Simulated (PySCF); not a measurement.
## Electronic structure of C5H10N2OSi in real space

```xyz
19

C    -2.0539    1.0319   -0.8149
C    -0.9597    0.6393    0.1217
O    -0.4598    1.3956    0.9574
N    -0.4359   -0.5882    0.0992
C    -0.8357   -1.6279   -0.8085
Si    0.9035   -0.5292    1.2622
C     2.2742    0.6396    0.5953
C     2.0680    0.8215   -0.8038
N     1.8512    0.9313   -1.9230
H    -2.9062    0.3640   -0.7049
H    -1.6887    0.9586   -1.8381
H    -2.3583    2.0545   -0.6114
H    -0.6202   -1.3434   -1.8414
H    -1.9036   -1.8376   -0.7142
H    -0.2779   -2.5293   -0.5689
H     0.5019   -0.2904    2.6367
H     1.4100   -1.9069    1.1136
H     3.2629    0.2158    0.7654
H     2.2182    1.6102    1.0853
```

Geometry: GFN2-xTB.

Level of theory: PBE0/pcSseg-1, SCF density, gas phase, non-relativistic (PySCF 2.14.0).

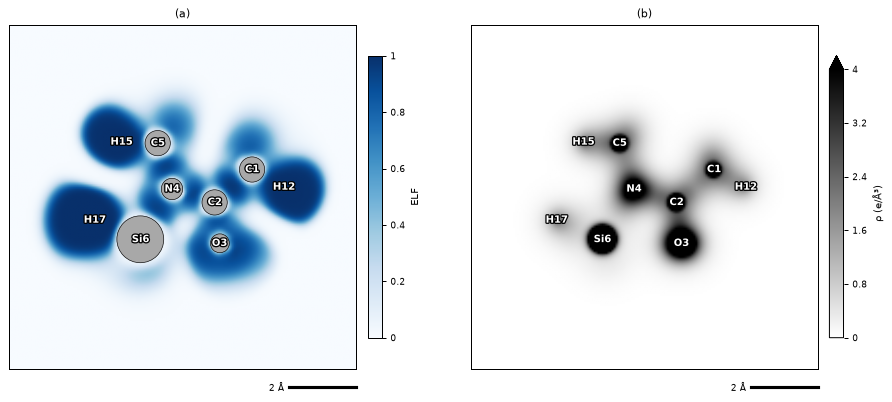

Figure 1. (a) ELF; (b) total electron density on the plane of atoms N4, Si6 and H17. Grey discs cover the atomic cores in the ELF map.

> What do the fields say about this system?

- Atoms in the plane: C, O, N, Si and H.
- C–O (1.23 Å): ρ is about 3.1 e/Å³ halfway; the ELF peaks at about 0.85 between the atoms (a polar covalent bond).
- Si–N (1.77 Å): ρ is about 1 e/Å³ halfway; the ELF peaks at about 0.90 between the atoms; a polar covalent bond.
- C–H (1.09 Å): ρ at the midpoint is about 2 e/Å³; the ELF climbs to about 1 towards the hydrogen, as it does in any bond to H; an ordinary covalent bond to hydrogen.
- C–C (1.49 Å): ρ at the midpoint is about 1.8 e/Å³; the ELF peaks at about 0.95 between the atoms: a shared electron pair.
- The ELF also peaks beside O3, away from the bonds: lone-pair regions.

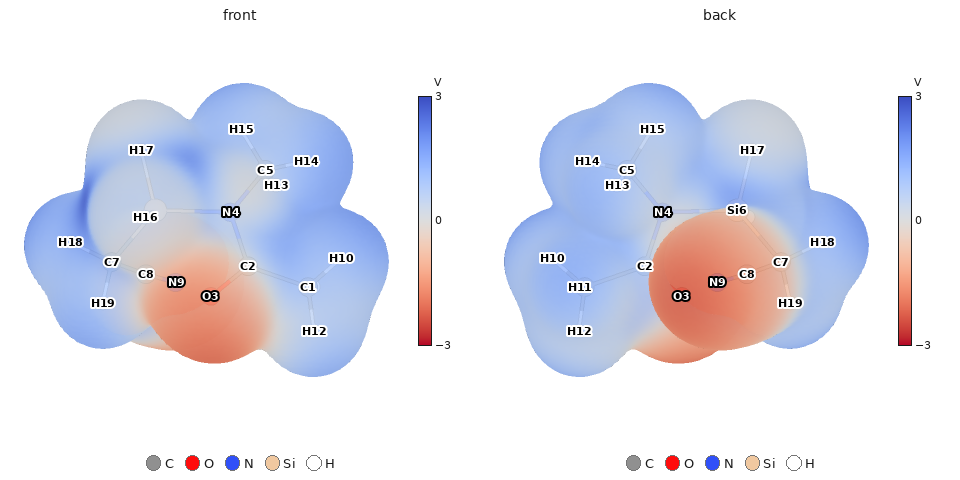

Figure 2. The molecular electrostatic potential painted on the density surface at 0.004 e/bohr³, seen from the front and from behind; red is negative and blue positive.

> Describe the electrostatic potential map.

The most negative region (about −2.1 V) lies over N9, the most positive (about +2.2 V) over Si6. N9 is a likely acceptor of a hydrogen bond.

The PBE0/pcSseg-1 NMR shielding run behind this (19 atoms in its input) took 2 min of wall time on one thread of AMD EPYC, with a peak memory of 1 GiB. The host was shared with other jobs.
